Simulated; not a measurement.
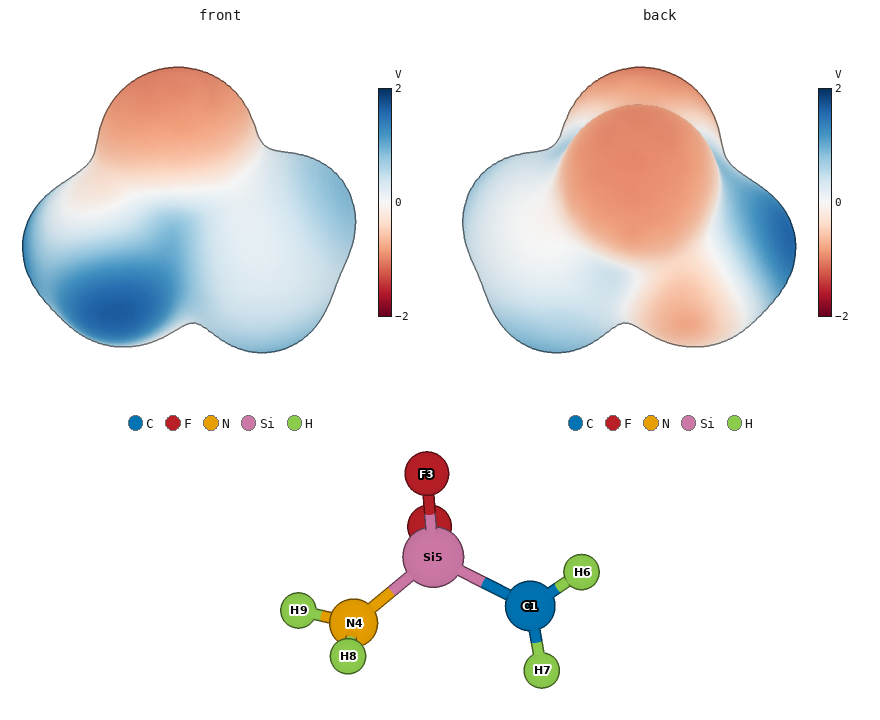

The picture shows: CH$_{4}$F$_{2}$NSi (SMILES [CH2][Si](N)(F)F) (doublet). The electrostatic potential painted on the density surface at 0.001 e/bohr³, seen from the front and from behind; red is negative and blue positive. The bare structure is drawn below in the same view.

Geometry: B3LYP/6-31G*.

The calculation used an electronic-structure code, isolated molecule in a Gaussian basis; Kohn-Sham density functional theory, functional PBE0.

```yaml
atoms:
  - { symbol: C, position_ang: [-0.7843, 0.4002, 1.8129] }
  - { symbol: F, position_ang: [1.6371, 0.0008, 0.3003] }
  - { symbol: F, position_ang: [0.5553, 2.2962, 0.2835] }
  - { symbol: N, position_ang: [-0.6146, 0.1513, -1.0889] }
  - { symbol: Si, position_ang: [0.1992, 0.7227, 0.2979] }
  - { symbol: H, position_ang: [-0.7419, 1.0469, 2.6863] }
  - { symbol: H, position_ang: [-1.4094, -0.4828, 1.9230] }
  - { symbol: H, position_ang: [-1.5929, 0.3654, -1.2353] }
  - { symbol: H, position_ang: [-0.1207, 0.0469, -1.9670] }
```

Which sites attract a positive test charge, and which a negative one?

Answer. A positive charge is drawn to the negative regions and a negative charge to the positive ones. The most negative region (about −1.0 V) lies over F2 and F3, the most positive (about +1.6 V) over H8.

How polar is the molecule by this calculation?

Answer. Its dipole moment is 2.56 D.

Timing: the run behind this (9 atoms in its input) took 6.9 s (wall time) on 2 threads of Intel Xeon 6975P-C (Granite Rapids). Launch command: `dft run input.yaml --threads 2 --pin off --max-ram 4350MiB --events-out events.jsonl --progress --plain --runs-dir runs`. The host was shared, so the time is rough. The program was a development build.
